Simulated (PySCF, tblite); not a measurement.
# CHCl₃: geometry, vibrations

Wanted: geometry, vibrations for CHCl₃ (`ClC(Cl)Cl`).

Computed with tblite 0.8.0 and PySCF 2.14.0 and routines of our own; the level stands in each step. Atoms count from 0.

### Step 1. The starting structure

5 atoms, charge 0, multiplicity 1; geometry from: start built from the parent or by distance geometry.

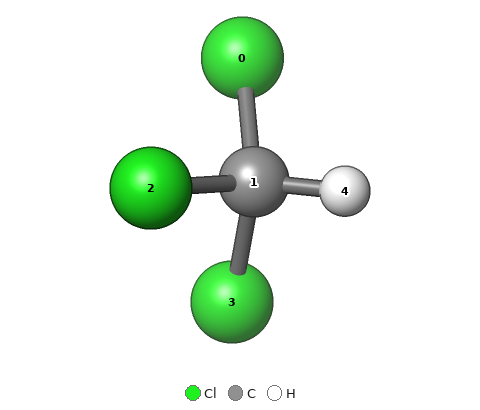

The starting geometry (chlorine green, carbon grey, hydrogen white).

### Step 2. Relaxing the molecule with GFN2-xTB

What the job is given:

```
{"job": {"kind": "relax", "xc": "GFN2-xTB", "basis": "xTB"}, "charge": 0, "multiplicity": 1}
Cl    -0.768900     1.471300    -0.463300
C     -0.032000     0.007400     0.115100
Cl    -0.874900    -1.441400    -0.432800
Cl     1.642700    -0.046500    -0.515500
H      0.050400     0.014900     1.262100
```

Launch:

```sh
OMP_NUM_THREADS=1 python redox_run.py task.json out
```

The driver reads the jobs from task.json and runs them one after another.

The log of the run:

```text
step      E/eV     max force
  0    -443.01601    1.450
  1    -443.06000    0.618
  2    -443.07142    0.483
  3    -443.07624    0.384
  4    -443.08222    0.198
  5    -443.08321    0.150
  6    -443.08432    0.041
  7    -443.08437    0.031
  8    -443.08441    0.024
  9    -443.08446    0.024
 10    -443.08448    0.015
 11    -443.08449    0.005
```

Step by step:

```
step  energy from step 0 (eV)  largest force (eV/Å)
   0                   0.0000                1.4498
   1                  -0.0440                0.6183
   2                  -0.0554                0.4828
   3                  -0.0602                0.3845
   4                  -0.0662                0.1985
   5                  -0.0672                0.1500
   6                  -0.0683                0.0413
   7                  -0.0684                0.0312
   8                  -0.0684                0.0237
   9                  -0.0684                0.0244
  10                  -0.0685                0.0147
  11                  -0.0685                0.0051
```

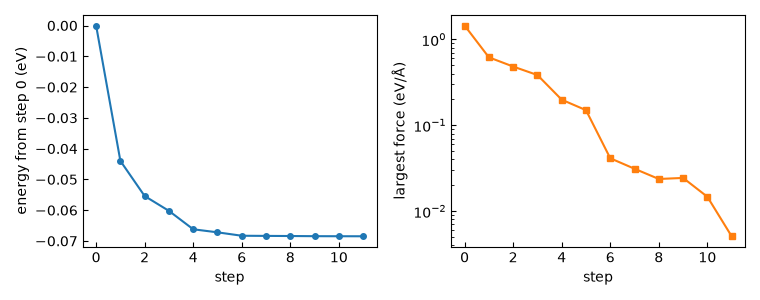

Energy and force, step by step.

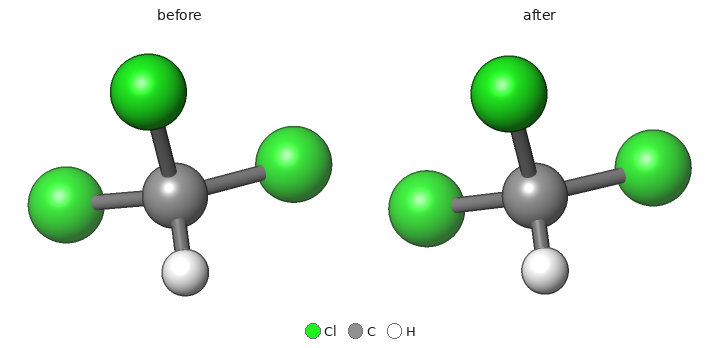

Before and after, at one scale.

Close pairs (by a distance rule), those that changed most:

```
  bond  before (Å)  after (Å)  change (Å)
 C1–H4       1.150      1.091      -0.059
Cl0–C1       1.738      1.769      +0.031
C1–Cl3       1.790      1.769      -0.021
C1–Cl2       1.763      1.769      +0.006
```

The next job starts from the end point, and lists it.

### Step 3. Vibrational analysis with GFN2-xTB

What the job is given:

```
{"job": {"kind": "ir", "xc": "GFN2-xTB", "basis": "xTB"}, "charge": 0, "multiplicity": 1}
Cl    -0.800714     1.473160    -0.446155
C      0.006409     0.002402     0.115630
Cl    -0.889874    -1.428520    -0.413394
Cl     1.665347    -0.055111    -0.496915
H      0.036076     0.013775     1.206463
```

The log of the run:

```text
mode    cm-1     km/mol
  1     228.5      4.25
  2     228.7      4.19
  3     335.9      3.02
  4     641.9      5.17
  5     642.1      5.27
  6     643.0      0.82
  7    1119.7     65.71
  8    1119.9     65.91
  9    2934.2      6.68
ZPE 47.216  H(298)-E 62.047  G(298)-E -27.255 kJ/mol  S 299.52 J/(mol K)
```

The strongest bands and the atoms that carry them (share of the mass-weighted mode):

```
cm⁻¹  km/mol                                  atoms
 228     4.2           Cl2 35 %, Cl0 33 %, Cl3 26 %
 229     4.2           Cl3 37 %, Cl0 30 %, Cl2 28 %
 336     3.0  Cl3 27 %, Cl0 27 %, Cl2 27 %, C1 17 %
 642     5.2                                C1 78 %
 642     5.3                      C1 78 %, Cl0 11 %
1120    65.7                                H4 94 %
1120    65.9                                H4 94 %
2934     6.7                                H4 93 %
```

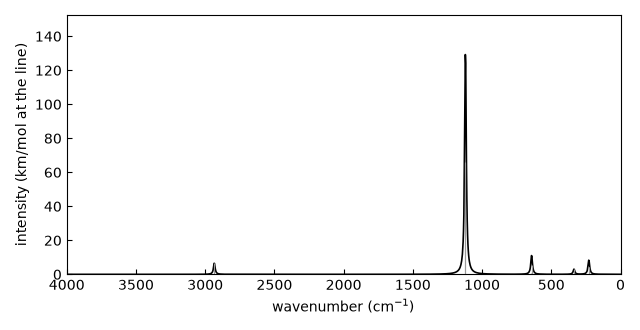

The infrared spectrum from these modes, unscaled. Lines are broadened to a width of 14 cm⁻¹ (Lorentzian).

### Step 4. Relaxing the molecule at PBE0-D3(BJ)/def2-SVP

What the job is given:

```
{"job": {"xc": "PBE0", "basis": "def2-SVP", "d3": "d3bj", "grid": 1, "kind": "geom"}, "charge": 0, "multiplicity": 1}
Cl    -0.800714     1.473160    -0.446155
C      0.006409     0.002402     0.115630
Cl    -0.889874    -1.428520    -0.413394
Cl     1.665347    -0.055111    -0.496915
H      0.036076     0.013775     1.206463
```

The log of the run:

```text
step   0  E = -1418.33218817  max force = 0.011609
step   1  E = -1418.33051471  max force = 0.026686
step   2  E = -1418.33177566  max force = 0.017611
step   3  E = -1418.33242756  max force = 0.003730
step   4  E = -1418.33247252  max force = 0.000556
step   5  E = -1418.33247523  max force = 0.000176
optimisation converged
```

It took 13 s on 1 thread of Intel Xeon Platinum 8259CL at 2.50GHz, shared host.

The steps of the relaxation: (the energy doesn't fall at every step)

```
step  energy from step 0 (eV)  largest force component (eV/Å)
   0                   0.0000                          0.5970
   1                   0.0455                          1.3722
   2                   0.0112                          0.9056
   3                  -0.0065                          0.1918
   4                  -0.0077                          0.0286
   5                  -0.0078                          0.0091
```

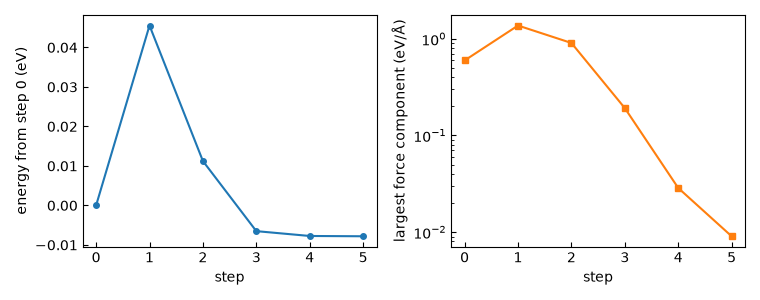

Energy and force, step by step.

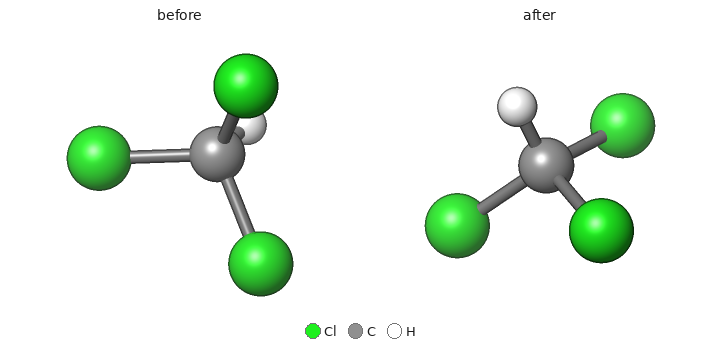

Before and after, at one scale.

Distances of close pairs at the start and the end, largest changes first:

```
  bond  before (Å)  after (Å)  change (Å)
C1–Cl3       1.769      1.765      -0.004
C1–Cl2       1.769      1.765      -0.004
 C1–H4       1.091      1.095      +0.003
Cl0–C1       1.769      1.766      -0.003
```

The end geometry stands in the next job.

| at the end point | value |
| --- | --- |
| point group (found at 0.08 Å tolerance) | C3v |
| rotational constants (GHz, main isotopes) | 3.281, 3.279, 1.701 |
| dipole moment (D) | 1.17 |

### Step 5. Harmonic vibrations (CHCl3): PBE0-D3(BJ)/def2-SVP

What the job is given:

```
{"job": {"xc": "PBE0", "basis": "def2-SVP", "d3": "d3bj", "grid": 2, "kind": "hessian"}, "charge": 0, "multiplicity": 1}
Cl    -1.340087    -0.329224    -1.058237
C      0.032145     0.094318    -0.030313
Cl    -0.422314     0.090139     1.675643
Cl     1.407957    -0.970724    -0.329300
H      0.338428     1.112842    -0.289742
```

The log of the run:

```text
coarse grid: 6584 points
cycle   1  E = -1418.1206750229  dE =  4.212e-01  |g| = 5.161e-01  |ddm| = 2.364e+00
cycle   2  E = -1417.9776770987  dE =  1.430e-01  |g| = 9.508e-01  |ddm| = 1.264e+00
cycle   3  E = -1418.1912116773  dE = -2.135e-01  |g| = 2.829e-02  |ddm| = 8.020e-01
cycle   4  E = -1418.1913766054  dE = -1.649e-04  |g| = 1.104e-02  |ddm| = 4.744e-02
cycle   5  E = -1418.1914061821  dE = -2.958e-05  |g| = 1.019e-03  |ddm| = 1.388e-02
cycle   6  E = -1418.1914064748  dE = -2.927e-07  |g| = 3.059e-04  |ddm| = 1.816e-03
final grid: 51824 points
cycle   7  E = -1418.3324578687  dE = -7.889e-06  |g| = 3.664e-03  |ddm| = 1.150e-02
cycle   8  E = -1418.3324544742  dE =  3.395e-06  |g| = 5.218e-03  |ddm| = 7.667e-03
cycle   9  E = -1418.3324611292  dE = -6.655e-06  |g| = 6.896e-04  |ddm| = 4.727e-03
cycle  10  E = -1418.3324612462  dE = -1.169e-07  |g| = 3.581e-05  |ddm| = 8.776e-04
cycle  11  E = -1418.3324612465  dE = -2.901e-10  |g| = 9.529e-06  |ddm| = 4.737e-05
cycle  12  E = -1418.3324612465  dE = -3.502e-11  |g| = 1.339e-06  |ddm| = 1.371e-05
converged SCF energy = -1418.3324612465

mode    cm-1
  1     263.9
  2     264.0
  3     376.4
  4     688.8
  5     786.3
  6     787.4
  7    1228.6
  8    1229.1
  9    3188.9
ZPE 52.716  H(298)-E 66.778  G(298)-E -21.149 kJ/mol  S 294.91 J/(mol K)
```

Wall time 43 s (1 thread of Intel Xeon Platinum 8259CL at 2.50GHz, shared host); peak memory 1.1 GiB.

Zero-point energy 52.72 kJ/mol (xTB gave 47.22).

### Step 6. What came out

```
                                 quantity                 value
strongest single infrared mode (GFN2-xTB)  1120 cm⁻¹, 66 km/mol
             zero-point energy (GFN2-xTB)         11.3 kcal/mol
                              point group                   C3v
     rotational constants (main isotopes)  3.28, 3.28, 1.70 GHz
```

In words: No mode is imaginary among the 9: a minimum at this level. GFN2-xTB is a fitted tight-binding method: band positions and strengths are rough. Its intensities can rank the bands wrongly. The optimisation took 5 steps and gained 0.008 eV; among the close pairs (by a distance rule), C1–Cl3 changed most, from 1.769 to 1.765 Å (PBE0/def2-SVP).
